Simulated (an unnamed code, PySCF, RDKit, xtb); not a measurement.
# Which structure has the formula ZnP2O?, part 2 of 2

Given the formula ZnP2O and nothing else, which arrangement of the atoms is the most stable in the gas at 1000 K, and what are its properties?

xtb, the unnamed code and PySCF; isolated molecules. The steps go on from the part before.

### 11 Free energies and the winner

Energies in kcal/mol from c470a; G adds the thermal terms to the CCSD(T)/def2-TZVP energy.

| label | SMILES | spin | PBE-D3(BJ)/def2-SVP | HF/def2-TZVP | MP2/def2-TZVP | CCSD(T)/def2-TZVP | G | share at equilibrium | T1 |
| --- | --- | --- | --- | --- | --- | --- | --- | --- | --- |
| c470a | [O]1[P][P][Zn]1 ‡ | singlet | 0.0 | 0.0 | 0.0 | 0.0 | 0.0 | 100.0 % | 0.023 |
| c357a | O=[P]1=[P][Zn]1 | singlet | 26.2 | 31.4 | 23.6 | 25.4 | 21.5 | < 0.1 % | 0.026 |
| c796a | [O][P]([P])[Zn] ‡ | singlet | 27.2 | 34.8 | 23.9 | 27.6 | 21.6 | < 0.1 % | 0.019 |

‡ marks the bonded skeleton alone, with all bonds drawn single: no Lewis structure was assigned that passes a check against the bond lengths.

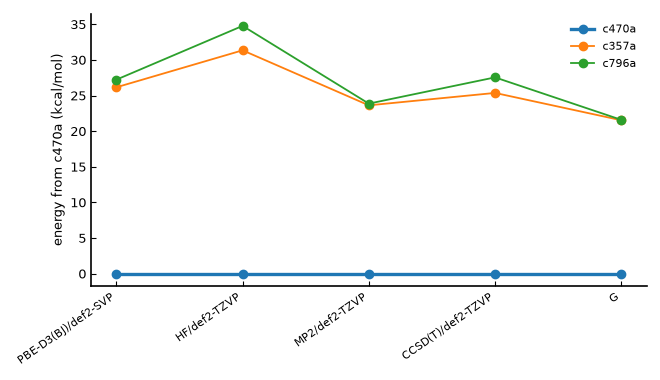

The finalists at each level, measured from c470a.

Lowest found: c470a, `[O]1[P][P][Zn]1` ‡, a singlet of point group Cs. Bond lengths: O1–P2 1.625 Å, P2–P3 2.085 Å, O1–Zn4 1.998 Å, P3–Zn4 2.343 Å. Angles: O1–P2–P3 110.6°, P2–O1–Zn4 89.5°, P2–P3–Zn4 70.5°, O1–Zn4–P3 89.4°.

```xyz
4

O    -1.0521    0.2587   -2.5831
P    -1.4968    1.5684   -1.7305
P    -2.4276    1.0061    0.0487
Zn   -1.8042   -0.9097   -1.1468
```

‡ marks the bonded skeleton alone, with all bonds drawn single: no Lewis structure was assigned that passes a check against the bond lengths.

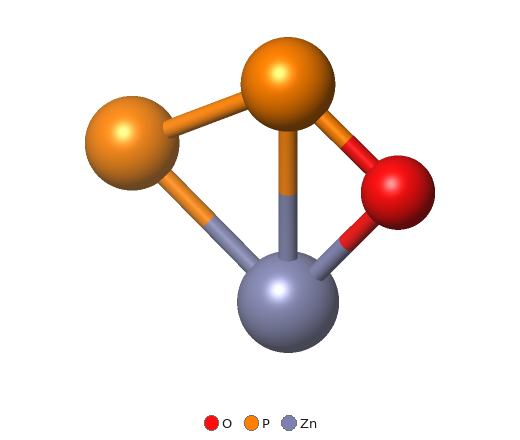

The lowest structure found, seen from a chosen angle (oxygen red, phosphorus orange, zinc blue).

### 12 Density, orbitals and dipole (PBE0/def2-TZVPD)

input.yaml reads:

```yaml
crystal:
  periodic: [false, false, false]
  atoms:
    - symbol: O
      position_ang: [-1.052129, 0.258694, -2.583114]
    - symbol: P
      position_ang: [-1.496762, 1.568413, -1.730477]
    - symbol: P
      position_ang: [-2.427560, 1.006125, 0.048695]
    - symbol: Zn
      position_ang: [-1.804203, -0.909739, -1.146802]
basis:
  gaussian:
    orbitals: def2-TZVPD
total_charge: 0
hamiltonian:
  xc: pbe0
output:
  forces: true
  orbitals: {seedname: orbitals}
```

Command:

```bash
$ dft run input.yaml --threads 1 --pin off --max-ram 2610MiB --events-out events.jsonl --progress --plain --runs-dir runs
```

What it wrote (excerpt; [...] marks lines left out):

```text
Warning: RAYON_NUM_THREADS=1 ignored (pool sized by the plan → 1); use --threads N
Functional definition: PBE0
  name "PBE0"
[...]
1305 factors; their error is unknown
[...]
mean field -69030.01347795 eV, -2536.8062050910 hartree, gradient 5.4e-5 eV, S^2 0.000000; 0 other end points of the search recorded, 0 dependent functions left out
[...]
reference -69030.01351414 eV, -2536.8062064209 hartree; 34, 34 occupied and 143, 143 virtual orbitals, 1305 factors
Total energy: -69030.01351414 eV, -2536.8062064209 hartree
Atom 0 at    -1.052129     0.258694    -2.583114 Å, force    -0.545361     0.952464     1.044657 eV/Å
Atom 1 at    -1.496762     1.568413    -1.730477 Å, force     0.102152    -1.313626    -0.197648 eV/Å
Atom 2 at    -2.427560     1.006125     0.048695 Å, force     0.389749    -0.080493    -0.745535 eV/Å
Atom 3 at    -1.804203    -0.909739    -1.146802 Å, force     0.053460     0.441656    -0.101475 eV/Å
Dipole moment:    -0.051458    -0.662061     0.097263 e Å
```

It took 22 s on 1 thread of Intel Xeon at 2.50GHz (Skylake/Cascade Lake), shared host; peak memory 0.49 GiB.

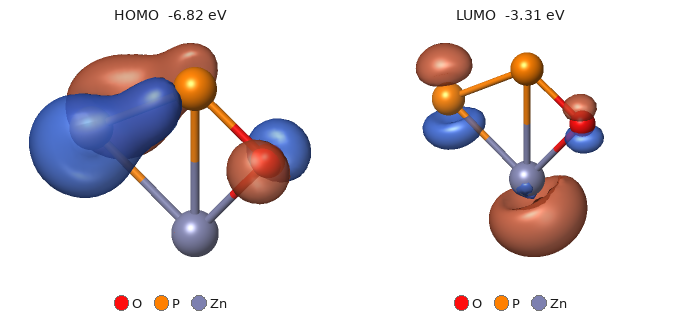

Frontier orbitals of this run, surfaces at ±0.2 Å^-3/2.

### 13 Frequencies after a tight-binding relaxation (GFN2-xTB)

start.xyz reads:

```xyz
4
c470a
O     -1.052129     0.258694    -2.583114
P     -1.496762     1.568413    -1.730477
P     -2.427560     1.006125     0.048695
Zn    -1.804203    -0.909739    -1.146802
```

Command:

```bash
$ xtb start.xyz --gfn 2 --ohess tight
```

What it wrote (excerpt; [...] marks lines left out):

```text
* xtb version 6.7.1
[...]
          :  # basis functions                  28          :
[...]
          :  # electrons                        18          :
[...]
          :  Hamiltonian                  GFN2-xTB          :
[...]
          :  net charge                          0          :
          :  unpaired electrons                  0          :
[...]
   *** convergence criteria satisfied after 15 iterations ***
[...]
   *** GEOMETRY OPTIMIZATION CONVERGED AFTER 9 ITERATIONS ***
[...]
   *** convergence criteria satisfied after 3 iterations ***
[...]
         ::                     SUMMARY                     ::
         :::::::::::::::::::::::::::::::::::::::::::::::::::::
         :: total energy              -9.686940483438 Eh    ::
         :: gradient norm              0.000287961047 Eh/a0 ::
         :: HOMO-LUMO gap              1.778186317531 eV    ::
         ::.................................................::
         :: SCC energy                -9.721970408667 Eh    ::
         :: -> isotropic ES            0.061429091918 Eh    ::
         :: -> anisotropic ES         -0.002530528698 Eh    ::
         :: -> anisotropic XC          0.002652175010 Eh    ::
         :: -> dispersion             -0.003859688487 Eh    ::
         :: repulsion energy           0.035029925229 Eh    ::
         :: add. restraining           0.000000000000 Eh    ::
         :: total charge               0.000000000000 e     ::
         :::::::::::::::::::::::::::::::::::::::::::::::::::::
[...]
         9        2.0000           -0.3751639             -10.2087 (HOMO)
        10                         -0.3098168              -8.4305 (LUMO)
[...]
     #   Z          covCN         q      C6AA      α(0)
     1   8 O        1.434    -0.437    21.803     6.291
     2  15 P        2.438     0.202   160.599    23.386
     3  15 P        1.878    -0.039   181.393    25.443
     4  30 Zn       2.163     0.274   121.909    21.568
[...]
molecular dipole:
                 x           y           z       tot (Debye)
 q only:       -0.425      -0.252       0.813
   full:       -0.238      -0.553       0.455       1.918
molecular quadrupole (traceless):
[...]
          | TOTAL ENERGY               -9.686940483440 Eh   |
          | TOTAL ENTHALPY             -9.675034004559 Eh   |
          | TOTAL FREE ENERGY          -9.710982667174 Eh   |
          | GRADIENT NORM               0.000288022355 Eh/α |
[...]
```

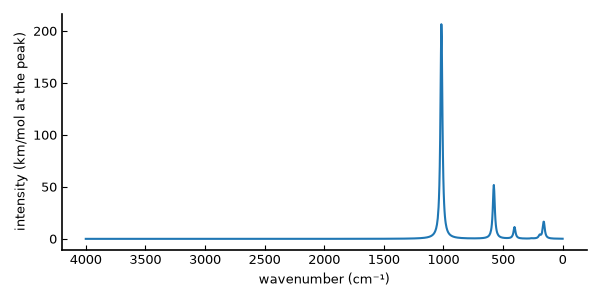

Harmonic infrared spectrum, unscaled, lines broadened by 10 cm⁻¹.

### 14 Electronic excitations (TD-B3LYP/def2-SVPD)

An in-house driver calls PySCF's response routines at TD-B3LYP/def2-SVPD; it has no typed input.

What it wrote:

```text
coarse grid: 25448 points
cycle   1  E = -2536.7018533215  dE =  2.015e-01  |g| = 9.768e-01  |ddm| = 2.863e+00
cycle   2  E = -2534.1328909291  dE =  2.569e+00  |g| = 3.048e+00  |ddm| = 3.714e+00
cycle   3  E = -2536.7369008938  dE = -2.604e+00  |g| = 7.113e-01  |ddm| = 3.186e+00
cycle   4  E = -2536.8657669969  dE = -1.289e-01  |g| = 3.141e-01  |ddm| = 1.414e+00
cycle   5  E = -2536.8970285098  dE = -3.126e-02  |g| = 8.851e-02  |ddm| = 5.278e-01
cycle   6  E = -2536.8983195050  dE = -1.291e-03  |g| = 4.992e-02  |ddm| = 1.489e-01
cycle   7  E = -2536.8991019814  dE = -7.825e-04  |g| = 1.569e-02  |ddm| = 6.848e-02
cycle   8  E = -2536.8991620211  dE = -6.004e-05  |g| = 6.195e-03  |ddm| = 2.679e-02
cycle   9  E = -2536.8991765538  dE = -1.453e-05  |g| = 6.068e-04  |ddm| = 1.037e-02
cycle  10  E = -2536.8991766777  dE = -1.239e-07  |g| = 2.030e-04  |ddm| = 1.001e-03
final grid: 48104 points
cycle  11  E = -2536.8992013267  dE = -1.259e-08  |g| = 2.917e-04  |ddm| = 8.502e-04
cycle  12  E = -2536.8992011832  dE =  1.435e-07  |g| = 6.819e-04  |ddm| = 1.272e-03
cycle  13  E = -2536.8992013487  dE = -1.655e-07  |g| = 1.907e-04  |ddm| = 1.018e-03
cycle  14  E = -2536.8992013573  dE = -8.555e-09  |g| = 4.749e-05  |ddm| = 1.837e-04
cycle  15  E = -2536.8992013579  dE = -5.725e-10  |g| = 4.668e-06  |ddm| = 5.056e-05
converged SCF energy = -2536.8992013579

Static polarisability (au): isotropic 84.955, principal 55.110 88.904 110.852

Singlet excitations
state   eV       nm        f      main configurations
  1   2.0366    608.8   0.00070   H->L 0.99
  2   2.4740    501.1   0.00044   H-1->L 0.88
  3   3.1802    389.9   0.00005   H-1->L+1 0.97
  4   3.6258    341.9   0.05558   H->L+1 0.85
  5   3.7602    329.7   0.00037   H-2->L+1 0.96
  6   3.8040    325.9   0.22193   H-2->L 0.83
  7   5.2220    237.4   0.00001   H->L+3 0.93
  8   5.3162    233.2   0.00102   H-1->L+2 0.90

Triplet excitations (Tamm-Dancoff, eV): 1.7847 2.0104 2.1165
```

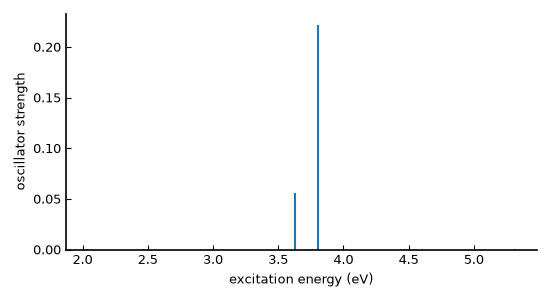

Vertical excitations as sticks.

The roots found:

| excited state | energy (eV) | strength |
| --- | --- | --- |
| 1 | 2.037 | 0.0007 |
| 2 | 2.474 | 0.0004 |
| 3 | 3.180 | 0.0001 |
| 4 | 3.626 | 0.0556 |
| 5 | 3.760 | 0.0004 |
| 6 | 3.804 | 0.2219 |
| 7 | 5.222 | 0.0000 |
| 8 | 5.316 | 0.0010 |

### 15 NMR shieldings (GIAO PBE0/pcSseg-1)

An in-house driver calls PySCF's response routines at GIAO PBE0/pcSseg-1; it has no typed input.

What it wrote:

```text
coarse grid: 25448 points
cycle   1  E = -2536.3043584539  dE =  1.738e-01  |g| = 1.212e+00  |ddm| = 2.593e+00
cycle   2  E = -2534.4231976153  dE =  1.881e+00  |g| = 3.107e+00  |ddm| = 2.992e+00
cycle   3  E = -2536.3135457061  dE = -1.890e+00  |g| = 8.545e-01  |ddm| = 2.650e+00
cycle   4  E = -2536.5028783747  dE = -1.893e-01  |g| = 1.924e-01  |ddm| = 1.064e+00
cycle   5  E = -2536.5109380302  dE = -8.060e-03  |g| = 7.073e-02  |ddm| = 2.467e-01
cycle   6  E = -2536.5116000601  dE = -6.620e-04  |g| = 4.195e-02  |ddm| = 1.040e-01
cycle   7  E = -2536.5121648831  dE = -5.648e-04  |g| = 8.094e-03  |ddm| = 4.802e-02
cycle   8  E = -2536.5121793940  dE = -1.451e-05  |g| = 1.520e-03  |ddm| = 6.864e-03
cycle   9  E = -2536.5121799266  dE = -5.326e-07  |g| = 5.710e-04  |ddm| = 2.240e-03
final grid: 48104 points
cycle  10  E = -2536.5122328984  dE =  1.874e-07  |g| = 9.556e-04  |ddm| = 2.300e-03
cycle  11  E = -2536.5122315616  dE =  1.337e-06  |g| = 2.311e-03  |ddm| = 4.296e-03
cycle  12  E = -2536.5122331717  dE = -1.610e-06  |g| = 4.902e-04  |ddm| = 2.805e-03
cycle  13  E = -2536.5122332279  dE = -5.625e-08  |g| = 9.767e-05  |ddm| = 5.434e-04
cycle  14  E = -2536.5122332291  dE = -1.152e-09  |g| = 9.943e-06  |ddm| = 5.865e-05
cycle  15  E = -2536.5122332291  dE = -1.819e-11  |g| = 2.809e-06  |ddm| = 1.497e-05
converged SCF energy = -2536.5122332291

GIAO shielding tensors (ppm)
atom      isotropic    diamagn.    paramagn.     s11        s22        s33       span
  0 O     -272.179     399.069    -671.248   -491.983   -411.686     87.132    579.115
  1 P     -355.086     964.712   -1319.798  -1280.139     20.846    194.036   1474.175
  2 P     -349.268     967.507   -1316.775   -738.523   -719.072    409.790   1148.313
  3 Zn    2010.357    2525.817    -515.461   1925.294   1972.040   2133.737    208.444
```

Isotropic shieldings (absolute, not shifts):

| atoms | shielding (ppm) |
| --- | --- |
| O1 | -272.2 |
| P2 | -355.1 |
| P3 | -349.3 |
| Zn4 | 2010.4 |

### 16 The cation at the same geometry (PBE0/def2-TZVPD)

input.yaml reads:

```yaml
crystal:
  periodic: [false, false, false]
  atoms:
    - {symbol: O, position_ang: [-1.052129, 0.258694, -2.583114]}
    - {symbol: P, position_ang: [-1.496762, 1.568413, -1.730477]}
    - {symbol: P, position_ang: [-2.427560, 1.006125, 0.048695]}
    - {symbol: Zn, position_ang: [-1.804203, -0.909739, -1.146802]}
basis:
  gaussian:
    orbitals: def2-TZVPD
total_charge: 1
magnetization:
  spin_polarized: true
  initial_magnetization: 1
hamiltonian:
  xc: {name: PBE0}
```

Command:

```bash
$ dft run input.yaml --threads 1 --pin off --max-ram 2610MiB --events-out events.jsonl --progress --plain --runs-dir runs
```

What it wrote:

```text
Warning: RAYON_NUM_THREADS=1 ignored (pool sized by the plan → 1); use --threads N
Functional definition: PBE0
  name "PBE0"
  parameter a = 0.25
  parameter kappa = 0.804
  parameter beta = 0.06672455060314922
  exchange = (1 - a)*pbe_x(kappa = kappa, mu = beta*pi^2/3) + a*exact_x
  correlation = pbe_c(beta = beta)
1305 factors; their error is unknown
mean field evaluation 1: about -69000.3118 eV, gradient 7.4e1 eV
mean field evaluation 2: about -68769.0920 eV, gradient 1.6e2 eV
mean field evaluation 4: about -69012.9322 eV, gradient 4.1e1 eV
mean field evaluation 8: about -69020.8732 eV, gradient 1.5e0 eV
mean field evaluation 16: about -69021.0918 eV, gradient 1.3e-1 eV
mean field evaluation 32: about -69021.0920 eV, gradient 4.4e-5 eV
mean field -69021.33866282 eV, -2536.4874115149 hartree, gradient 6.0e-6 eV, S^2 0.765928; 3 other end points of the search recorded, 0 dependent functions left out
reference -69021.33869864 eV, -2536.4874128315 hartree; 34, 33 occupied and 143, 144 virtual orbitals, 1305 factors
Total energy: -69021.33869864 eV, -2536.4874128315 hartree
```

Run time: 2.5 min. Hardware: 1 thread of Intel Xeon at 2.50GHz (Skylake/Cascade Lake), shared host; peak memory 0.81 GiB.

Difference from the parent: 8.67 eV.

### 17 The anion at the same geometry (PBE0/def2-TZVPD)

input.yaml, as its differences from that of step 16:

```diff
@@ -10,3 +10,3 @@
     orbitals: def2-TZVPD
-total_charge: 1
+total_charge: -1
 magnetization:
@@ -15,2 +15,4 @@
 hamiltonian:
-  xc: {name: PBE0}
+  xc: pbe0
+scf:
+  lower_state_search: "off"
```

Command:

```bash
$ dft run input.yaml --threads 1 --pin off --max-ram 2610MiB --events-out events.jsonl --progress --plain --runs-dir runs
```

What it wrote (excerpt; [...] marks lines left out):

```text
Warning: RAYON_NUM_THREADS=1 ignored (pool sized by the plan → 1); use --threads N
Functional definition: PBE0
  name "PBE0"
[...]
1305 factors; their error is unknown
[...]
mean field -69031.68369523 eV, -2536.8675844441 hartree, gradient 2.5e-6 eV, S^2 0.755313; 0 other end points of the search recorded, 0 dependent functions left out
reference -69031.68373539 eV, -2536.8675859199 hartree; 35, 34 occupied and 142, 143 virtual orbitals, 1305 factors
Total energy: -69031.68373539 eV, -2536.8675859199 hartree
Checks for a lower state left out: stability, starts, cluster_reference, orbital_swaps, neighbouring_geometries, increment
```

It took 23 s on 1 thread of Intel Xeon at 2.50GHz (Skylake/Cascade Lake), shared host; peak memory 0.53 GiB.

Parent less the species with the added electron: 1.67 eV.

### 18 The triplet at the same geometry (PBE0/def2-TZVPD)

input.yaml reads:

```yaml
crystal:
  periodic: [false, false, false]
  atoms:
    - symbol: O
      position_ang: [-1.052129, 0.258694, -2.583114]
    - symbol: P
      position_ang: [-1.496762, 1.568413, -1.730477]
    - symbol: P
      position_ang: [-2.427560, 1.006125, 0.048695]
    - symbol: Zn
      position_ang: [-1.804203, -0.909739, -1.146802]
basis:
  gaussian: {orbitals: def2-TZVPD}
magnetization: {spin_polarized: true, initial_magnetization: 2}
hamiltonian: {xc: pbe0}
```

Command:

```bash
$ dft run input.yaml --threads 1 --pin off --max-ram 2610MiB --events-out events.jsonl --progress --plain --runs-dir runs
```

What it wrote:

```text
Warning: RAYON_NUM_THREADS=1 ignored (pool sized by the plan → 1); use --threads N
Functional definition: PBE0
  name "PBE0"
  parameter a = 0.25
  parameter kappa = 0.804
  parameter beta = 0.06672455060314922
  exchange = (1 - a)*pbe_x(kappa = kappa, mu = beta*pi^2/3) + a*exact_x
  correlation = pbe_c(beta = beta)
1305 factors; their error is unknown
mean field evaluation 1: about -69018.9141 eV, gradient 4.8e1 eV
mean field evaluation 2: about -68941.4969 eV, gradient 1.3e2 eV
mean field evaluation 4: about -69025.3530 eV, gradient 2.1e1 eV
mean field evaluation 8: about -69027.3637 eV, gradient 4.1e-1 eV
mean field evaluation 16: about -69027.5302 eV, gradient 1.9e-2 eV
mean field evaluation 32: about -69028.1077 eV, gradient 4.5e-1 eV
mean field evaluation 64: about -69028.1063 eV, gradient 2.3e-3 eV
mean field evaluation 96: about -69028.1110 eV, gradient 7.4e-1 eV
```

Run time: 5 min. Hardware: 1 thread of Intel Xeon at 2.50GHz (Skylake/Cascade Lake), shared host.

The run was cut off at its time limit.

### 19 Stability of the closed-shell solution (PBE0/def2-SVP)

calc.py reads:

```python
from pyscf import gto, dft

mol = gto.Mole()
mol.atom = [
    ('O', (-1.052129, 0.258694, -2.583114)),
    ('P', (-1.496762, 1.568413, -1.730477)),
    ('P', (-2.427560, 1.006125, 0.048695)),
    ('Zn', (-1.804203, -0.909739, -1.146802)),
]
mol.charge = 0
mol.max_memory = 1860
mol.verbose = 3
mol.basis = 'def2-svp'
mol.build()

mf = dft.RKS(mol)
mf.xc = 'pbe0'
mf = mf.density_fit(auxbasis='def2-universal-jkfit')
mf.max_cycle = 100
mf.grids.level = 3
mf.kernel()
if not mf.converged:
    mf = mf.newton().run(mf.mo_coeff, mf.mo_occ)

e_tot = mf.e_tot
print('Final energy', e_tot)
mo_i, mo_e, stable_i, stable_e = mf.stability(internal=True, external=True, return_status=True)
print('stable: internal', stable_i, 'external', stable_e)
```

Command:

```bash
$ OMP_NUM_THREADS=1 python calc.py
```

What it wrote:

```text
converged SCF energy = -2536.2101500399
Final energy -2536.210150039904
<class 'pyscf.df.df_jk.DFRKS'> wavefunction is stable in the internal stability analysis
<class 'pyscf.df.df_jk.DFRKS'> wavefunction is stable in the real -> complex stability analysis
<class 'pyscf.df.df_jk.DFRKS'> wavefunction is stable in the RHF/RKS -> UHF/UKS stability analysis
stable: internal True external True
```

### 20 Results

The summary covers parts 1 to 2.

| quantity | value |
| --- | --- |
| lowest structure found | [O]1[P][P][Zn]1 ‡, singlet, Cs |
| next finalist | O=[P]1=[P][Zn]1, singlet, 21.5 kcal/mol higher in G |
| share at equilibrium, among the finalists | 100.0 % |
| funnel | 21 starts, 7 minima at GFN2-xTB, 10 screening runs, 3 relaxed, 3 ranked |
| harmonic wavenumbers, lowest and highest (PBE-D3(BJ)/def2-SVP) | 210 and 852 cm⁻¹ |
| rotational constants, same geometry | 0.1514, 0.1061, 0.06237 cm⁻¹ |
| dipole moment (PBE0/def2-TZVPD) | 3.22 D |
| HOMO energy (PBE0/def2-TZVPD) | -6.82 eV |
| LUMO energy (PBE0/def2-TZVPD) | -3.31 eV |
| HOMO–LUMO gap (PBE0/def2-TZVPD) | 3.50 eV |
| lowest excitation (TD-B3LYP/def2-SVPD) | 2.04 eV (f = 0.001) |
| strongest of the states computed, same level | 3.80 eV (f = 0.222) |
| lowest triplet excitation, same level, Tamm-Dancoff | 1.78 eV |
| vertical ionisation energy | 8.67 eV |
| vertical electron affinity | 1.67 eV |

What this shows: The lowest structure found is `[O]1[P][P][Zn]1` ‡. The margin of 21.5 kcal/mol over the next finalist is beyond the usual error of the last level; it says nothing of structures that weren't ranked. PBE-D3(BJ)/def2-SVP, HF/def2-TZVP and MP2/def2-TZVP already put its bonding pattern lowest among the structures in one piece. A large T1 diagnostic among the finalists warns that one reference determinant may not suffice. It concerns: the winner; the finalist O=[P]1=[P][Zn]1 (singlet). The search is not exhaustive (a finite list of starts, one conformer a finalist), so a lower isomer can't be ruled out.

‡ marks the bonded skeleton alone, with all bonds drawn single: no Lewis structure was assigned that passes a check against the bond lengths.
